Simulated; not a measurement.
# ScI3 (model cell, started as ReO3 type): a soft mode frozen in, part 3 of 3

Wanted: the energy along a soft mode of ScI3 (model cell, started as ReO3 type) and the structure at the end.

DFT PBEsol, scalar-relativistic, plane waves, PAW.

So far. Step 5 (Energy along the mode, all amplitudes (two of the runs …): The lowest of the steps tried is the last one, at 0.6 Å, 22.0 meV/atom below the parent; the bottom of the well need not coincide with a step. Step 7 (The new phase in its own primitive cell): The largest force component left is 0.020 meV/Å and the pressure is -0.001 GPa, within the tolerances set. The cell now holds 42.15 Å³/atom. The relaxed cell has a = 7.701, c = 5.686 Å (conventional setting).

The structure was built from a prototype and need not be the compound's stable phase.

## 8. Modes of the new phase, k-mesh 4×4×6

A relaxed structure may still be a saddle point, so its zone-centre modes are computed. The response to a homogeneous field gives the Born charges and the dielectric tensor.

The input, input.yaml:

```yaml
crystal:
  lattice:
    - [7.7005760731, 0.0, 0.0]
    - [0.0, 7.7005760731, 0.0]
    - [0.0, 0.0, 5.6858152004]
  atoms:
    - { symbol: Sc, position: [0.5, 0.5, 0.0] }
    - { symbol: Sc, position: [0.0, 0.0, 0.0] }
    - { symbol: I, position: [0.5, 0.5, 0.5] }
    - { symbol: I, position: [0.0, 0.0, 0.5] }
    - { symbol: I, position: [0.8262624112, 0.6737375888, 0.0] }
    - { symbol: I, position: [0.1737375888, 0.3262624112, 0.0] }
    - { symbol: I, position: [0.3262624112, 0.8262624112, 0.0] }
    - { symbol: I, position: [0.6737375888, 0.1737375888, 0.0] }
kpoints:
  mp_grid: { grid: [4, 4, 6] }
hamiltonian:
  xc: pbesol
scf:
  occupations: { method: fixed }
output:
  eigenvalues: true
phonons:
  method: dfpt
  dielectric: true
  rigid_motions: translations
```

Run with:

```bash
> dft run input.yaml --threads 4 --pin off --max-ram 7168MiB --backend cpu --events-out ev --progress --plain --runs-dir out
```

Numbers of over 12 decimals in the logs are rounded to 6 here.

What it wrote:

```text
[...]
Crystal: 8 atoms, lattice volume = 337.162 Å³
Basis set: ecut = 420 eV, 6591 PW (Γ), exchange–correlation on 108×108×80 points (8 copies of the dense FFT grid, shifted against one another)
Bands: 75, of which v1, the nominal top of the filled ones, is band 62 counted from 1 (61 counted from 0)
Symmetry: 16 space group operations
k-points: 52 of 96 (irreducible under 1 space group operation, time reversal used)
[...]
SCF iter   1: F=—  HF=-48825.272185 eV  |F-HF|=—  |Δ(HF+E_count)|=         —  Δρ=2.39e-3  dr2=3.34e-2  ethr=1.77e-3  ⟨swp⟩=5.1  Hψ=13139  notcnv=0  defer=525
[...]
SCF iter  10: F=-48825.262359 eV  HF=-48825.262359 eV  |F-HF|=4.07e-10  |Δ(HF+E_count)|=   3.00e-9  Δρ=1.40e-7  dr2=9.29e-11  ethr=1.00e-12  ⟨swp⟩=18.5  Hψ=30038  notcnv=0
SCF 1 converged in 10 iterations: F = -48825.262359 eV  dr2 = 9.29e-11
[...]
DFPT response loops at Γ: preconditioner auto → none (the input reference at scf.mixing.eps_inf says where Resta's filter doesn't serve); β = 0.50; Broyden in place of MSR1
── the response to a field inside a basis, on 8×8×10 k-points: an SCF that follows is theirs, and a resumed run solves both again ──
Bands: 63, of which v1, the nominal top of the filled ones, is band 62 counted from 1 (61 counted from 0)
k-points: 50 of 640
[...]
Eigensolver: Dense (50 Hₖ)
SCF iter   1: F=—  HF=-48825.083692 eV  |F-HF|=—  |Δ(HF+E_count)|=         —  Δρ=4.92e-4  dr2=2.67e-4  ethr=1.00e-1
[...]
SCF iter   6: F=-48825.083397 eV  HF=-48825.083397 eV  |F-HF|=4.73e-8  |Δ(HF+E_count)|=   1.83e-7  Δρ=1.36e-6  dr2=2.16e-8  ethr=1.07e-10
SCF 1 converged in 6 iterations: F = -48825.083397 eV  dr2 = 2.16e-8
[...]
WARN: field response: ε∞ stands inside a basis, on 8×8×10 points; the force constants stand on the 4×4×6 k-mesh, whose period is 12.31 times the interband length at k = (0.0000, 0.0000, 0.0000), direct gap 1.468 eV, under 14: take them and everything formed from them as unconverged, and compare with a denser kpoints.mp_grid
SCF converged after 10 iterations
Free energy (F): -48825.262359 eV
[...]
Internal energy: -48825.262359 eV  (E = F + TS)
E sigma→0 (E₀):  -48825.262359 eV
Fermi energy:    4.213420 eV
[...]
--- Band table (eV; the first three rows and the last of 52) ---
  k-point 0: bands = [... 58 lower, 3.3719, 3.5198, 3.9248, 3.9248, 5.3927, 5.3927, 5.5227, 5.9051, ... 9 higher]
  k-point 1: bands = [... 58 lower, 3.3551, 3.3551, 3.9192, 3.9192, 5.5259, 5.6952, 5.6952, 5.9067, ... 9 higher]
  k-point 2: bands = [... 58 lower, 3.7852, 3.7852, 4.0456, 4.0456, 5.5321, 5.9098, 6.2003, 6.2003, ... 9 higher]
  k-point 51: bands = [... 58 lower, 2.8923, 2.8923, 4.0753, 4.0753, 6.0030, 6.0030, 6.4407, 6.4407, ... 9 higher]
--- Phonons (Γ-DFPT): 6 representative perturbations + reference, on 52 of 96 k-points (Σ response iterations 24) ---
  k mesh reduced under 1 symmetry operation, with k and −k counted as one. Each operation leaves every solved perturbation unchanged. A smaller set is not considered because the run solves the response to a homogeneous field
  ASR residual: 1.406e-4 → 0.000e0 eV/Å²; symmetrization residual: 2.314e-5 eV/Å²
  ASR residual per site (eV/Å²): 1.39e-4 1.39e-4 1.41e-4 1.41e-4 8.72e-5 8.72e-5 8.72e-5 8.72e-5
  Γ frequencies (cm⁻¹): 0.00 0.00 0.00 30.03 30.03 37.97 40.76 40.76 43.93 44.61 44.61 52.53 64.83 64.83 68.54 84.05 108.85 137.58 137.91 142.19 148.31 148.31 215.29 215.29
  ε∞ (high-frequency dielectric tensor):
        6.414517     0.000000     0.000000
        0.000000     6.414517     0.000000
        0.000000     0.000000     6.194070
  ε⁰ (static dielectric tensor: ions relaxed, cell fixed):
       22.504139     0.000000    -0.000000
        0.000000    22.504139     0.000000
       -0.000000     0.000000    49.895047
  ε⁰ − ε∞ (ionic part):
       16.089622     0.000000    -0.000000
        0.000000    16.089622     0.000000
       -0.000000     0.000000    43.700978
  softest optical mode at Γ: 30.03 cm⁻¹; the repairs (sum rule, projections) moved no ω² at Γ by more than (2.06 cm⁻¹)²
  Born effective charges Z* (e; rows j = field, columns β = displacement):
    site 0:
         5.12589   -0.86166    0.00000
         0.86166    5.12589    0.00000
         0.00000    0.00000    5.70086
    site 1:
         5.12589    0.86166    0.00000
        -0.86166    5.12589    0.00000
         0.00000    0.00000    5.70086
    site 2:
        -0.45027    0.10362    0.00000
        -0.10362   -0.45027    0.00000
         0.00000    0.00000   -4.57210
    site 3:
        -0.45027   -0.10362    0.00000
         0.10362   -0.45027    0.00000
         0.00000    0.00000   -4.57210
    site 4:
        -2.33781   -1.73830    0.00000
        -1.73830   -2.33781    0.00000
         0.00000    0.00000   -0.56438
    site 5:
        -2.33781   -1.73830    0.00000
        -1.73830   -2.33781    0.00000
         0.00000    0.00000   -0.56438
    site 6:
        -2.33781    1.73830    0.00000
         1.73830   -2.33781    0.00000
         0.00000    0.00000   -0.56438
    site 7:
        -2.33781    1.73830    0.00000
         1.73830   -2.33781    0.00000
         0.00000    0.00000   -0.56438
  Z* charge neutrality: 1.123e-2 e pre-enforcement
  solved inside a basis spanned on kpoints, on 8×8×10 k-points, taken by the longest dipole's decay: ε∞ is read to err by 2.6e-2, Z* by 1.0e-1 e (field_mesh: kpoints solves on kpoints); Z* is corrected for what the basis lacks
  optical modes at Γ without the LO–TO term, one row a degenerate level:
      ω (cm⁻¹)  modes    IR ((D/Å)²/amu)
         30.03      2             0.5388
         37.97      1             0.0000
         40.76      2             0.5827
         43.93      1            10.1699
         44.61      2             0.0000
         52.53      1             0.0000
         64.83      2             5.8241
[...]
optical modes at Γ + LO–TO along q̂ = [1.0000, 0.0000, 0.0000]:
      ω (cm⁻¹)  modes    IR ((D/Å)²/amu)
[...]
optical modes at Γ + LO–TO along q̂ = [0.0000, 1.0000, 0.0000]:
      ω (cm⁻¹)  modes    IR ((D/Å)²/amu)
[...]
optical modes at Γ + LO–TO along q̂ = [0.0000, 0.0000, 1.0000]:
      ω (cm⁻¹)  modes    IR ((D/Å)²/amu)
[...]
44.61      2             0.0000
         52.53      1             0.0000
         64.83      2             5.8241
         68.54      1             0.0000
         71.33      1             0.8114
         84.05      1             0.0000
        108.85      1             0.0000
        137.91      1             0.0000
        142.19      1             0.0000
        148.31      2            60.1438
        215.29      2             0.8687
        240.49      1            40.3777
```

Wall time 4.5 min (4 threads of Intel Xeon 6975P-C (Granite Rapids), shared host); peak memory 4.6 GiB.

Numbers from this step:

```
sum-rule residual before enforcement                    : 1.41e-4 eV/Å²
miss of the charge sum rule                             : 0.01123 e
estimated error of the dielectric tensor                : 0.02594
estimated error of the Born charges                     : 0.1003 e
point group                                             : 4/mmm
highest optical mode at the zone centre (no LO-TO term) : 215.3 cm⁻¹
lowest optical zone-centre mode                         : 30.03 cm⁻¹
mean high-frequency dielectric constant                 : 6.341
largest Born charge (third of the trace)                : 5.318 e
mean static dielectric constant                         : 31.63
top of the zone-centre spectrum with the field          : 240.5 cm⁻¹
```

Without the LO-TO term. Patterns of degenerate modes are one choice out of their space. Modes at Γ, with each element's share of the kinetic energy:

| mode | frequency (cm⁻¹) | symmetry | Sc % | I % |
| --- | --- | --- | --- | --- |
| 1 | 0.0 | acoustic | 11 | 89 |
| 2 | 0.0 | acoustic | 11 | 89 |
| 3 | 0.0 | acoustic | 11 | 89 |
| 4 | 30.0 | Eu | 1 | 99 |
| 5 | 30.0 | Eu | 1 | 99 |
| 6 | 38.0 | B1u | 0 | 100 |
| 7 | 40.8 | Eu | 4 | 96 |
| 8 | 40.8 | Eu | 4 | 96 |
| 9 | 43.9 | A2u | 49 | 51 |
| 10 | 44.6 | Eg | 0 | 100 |
| 11 | 44.6 | Eg | 0 | 100 |
| 12 | 52.5 | A1u | 52 | 48 |
| 13 | 64.8 | Eu | 29 | 71 |
| 14 | 64.8 | Eu | 29 | 71 |
| 15 | 68.5 | A1g | 0 | 100 |
| 16 | 84.0 | B2g | 0 | 100 |
| 17 | 108.8 | B1g | 0 | 100 |
| 18 | 137.6 | A2u | 41 | 59 |
| 19 | 137.9 | A1u | 48 | 52 |
| 20 | 142.2 | A2g | 0 | 100 |
| 21 | 148.3 | Eu | 58 | 42 |
| 22 | 148.3 | Eu | 58 | 42 |
| 23 | 215.3 | Eu | 98 | 2 |
| 24 | 215.3 | Eu | 98 | 2 |

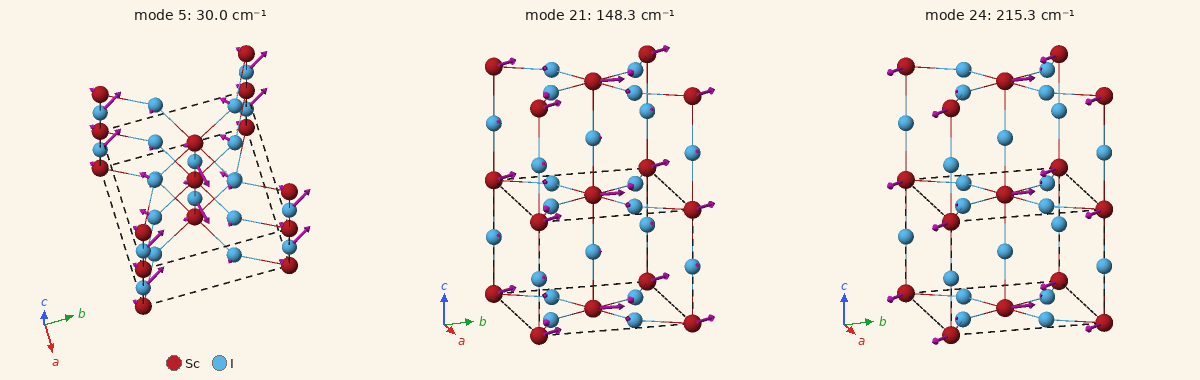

Displacement patterns of modes 5, 21 and 24 at Γ; arrows are exaggerated. 1×1×2 cells are drawn. Some periodic images of atoms are drawn too.

Optical modes at the zone centre, without and with the macroscopic field of the longitudinal modes; each column is sorted by frequency, so a row need not hold one and the same mode. Modes with and without the field, by row:

```csv
rank among optical modes,no field (cm⁻¹),"q along (1, 0, 0) (cm⁻¹)","q along (0, 0, 1) (cm⁻¹)"
1,30,30,30
2,30,31.2,30
3,38,38,38
4,40.8,40.8,40.8
5,40.8,41.8,40.8
6,43.9,43.9,44.6
7,44.6,44.6,44.6
8,44.6,44.6,52.5
9,52.5,52.5,64.8
10,64.8,64.8,64.8
11,64.8,68.5,68.5
12,68.5,72.7,71.3
13,84,84,84
14,108.8,108.8,108.8
15,137.6,137.6,137.9
16,137.9,137.9,142.2
17,142.2,142.2,148.3
18,148.3,148.3,148.3
19,148.3,212.5,215.3
20,215.3,215.3,215.3
21,215.3,235.5,240.5
```

Born charge (rows field, columns displacement) (e), principal values of the symmetric part by kind of site:

```
atom  atoms with these values    low  middle   high   mean
 Sc1                        2   5.13    5.13   5.70   5.32
  I3                        2  -4.57   -0.45  -0.45  -1.82
  I5                        4  -4.08   -0.60  -0.56  -1.75
```

In full for I5:

```
-2.34 -1.74  0.00
-1.74 -2.34  0.00
 0.00  0.00 -0.56
```

High-frequency dielectric tensor:

```
6.41 0.00 0.00
0.00 6.41 0.00
0.00 0.00 6.19
```

Static dielectric tensor (ions relaxed, fixed cell):

```
22.50  0.00  0.00
 0.00 22.50  0.00
 0.00  0.00 49.90
```

Transverse modes. Infrared lines, with heights relative to the strongest:

| position (cm⁻¹) | lines merged | relative intensity |
| --- | --- | --- |
| 30 | 1 | 0.9 |
| 38 | 1 | 0.0 |
| 41 | 1 | 1.0 |
| 44 | 1 | 17 |
| 45 | 1 | 0.0 |
| 52 | 1 | 0.0 |
| 65 | 1 | 10 |
| 68 | 1 | 0.0 |
| 84 | 1 | 0.0 |
| 109 | 1 | 0.0 |
| 138 | 2 | 52 |
| 142 | 1 | 0.0 |
| 148 | 1 | 100 |
| 215 | 1 | 1.4 |

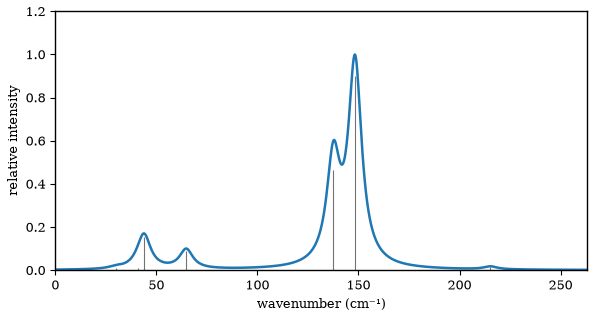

The infrared spectrum, broadened with Lorentzians of width 8 cm⁻¹; bars mark the lines.

Before it was imposed, the acoustic sum rule was missed by 1.4e-4 eV/Å² and the charge sum rule by 0.011 e. Small misses are needed for a sound result but don't prove that mesh and cutoff are converged. The lowest optical mode is real, 30.0 cm⁻¹.

The log warns of the k mesh: “the force constants stand on the 4×4×6 k-mesh, whose period is 12.31 times the interband length at k = (0.0000, 0.0000, 0.0000), direct gap 1.468 eV, under 14: take them and everything formed from them as unconverged”.

## 9. Outcome

```json
{"unstable mode of the parent": "q = (0, -0.5, -0.5), 30i cm⁻¹", "depth at the lowest point sampled": "22.0 meV/atom", "largest atomic shift at that point": "0.6 Å", "space group reached (within 0.01 Å)": "P4/mbm", "energy gained over the parent (first relaxation, on the mesh of the frozen mode)": "47.4 meV/atom", "volume per atom, phase reached": "42.1 Å³", "gap on the k-mesh, phase reached": "1.18 eV", "lowest optical zone-centre mode, phase reached": "30.0 cm⁻¹", "highest optical mode at the zone centre (no LO-TO term), phase reached": "215 cm⁻¹"}
```

In words: Along this mode the structure falls into P4/mbm, 47.4 meV/atom below the parent. At the parent's cell the well is 21.97 meV/atom deep on the steps tried, with its lowest point at a shift of 0.6 Å. That is the last step tried, so the steps alone don't bracket the bottom of the well. Relaxing atoms and cell changes the gain by +25.45 meV/atom against the lowest step (energies at zero smearing). The new phase has no imaginary mode at the zone centre of its cell; other wavevectors were not checked. Of the 4 patterns followed to their end from this parent, this one ends 78.2 meV/atom above the lowest, R-3c. Another end point lies within 1 meV/atom; how such a difference moves with mesh and cutoff was not tested. Each path keeps the symmetry of its pattern, so a lower phase may lie along a pattern not tried. With the field response the log warns that the k mesh is coarse for the force constants too, so the frequencies may not be converged. Spin-orbit coupling is left out, which can matter for the heavy elements here. The starting cell was built on a prototype and not taken from a measurement, so the phase need not exist.

[Logs are printed without paths, hosts, clocks, repeated set-up lines and the standing remarks that a program may print on its own settings, such as how far it seeks lower states.]

[Hosts, paths, dates, database ids (printed as entryN), source tags and the programs' standing remarks are cut or masked in the printed files.]
